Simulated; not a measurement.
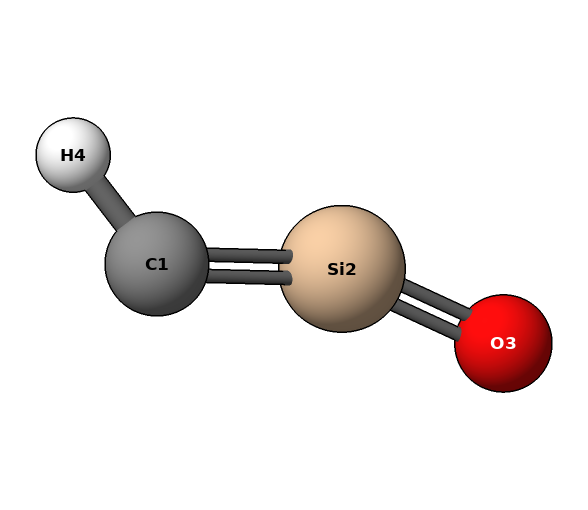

The questions are on Mulliken charges. Charge 0, doublet. Computed geometry: PBE0-D4/def2-TZVP optimisation. No frequency run is at hand to confirm it as a minimum. Method: UKS PBE0-D4/def2-TZVP.

**Which atom carries the highest charge (most positive or least negative)?**

Si2 (0.60 e).

**And the lowest?**

O3 (−0.44 e).

Give the Mulliken charges atom by atom.

| atom | value (e) |
| --- | --- |
| C1 | −0.33 |
| Si2 | 0.60 |
| O3 | −0.44 |
| H4 | 0.18 |

Mulliken values depend strongly on the basis set and can even reverse the polarity of a bond.

Timing: the PBE0-D4/def2-TZVP relaxation behind this (4 atoms in its input) took 18 s of wall time on 2 threads of Arm Neoverse V2. The host was shared, and the program was a development build.
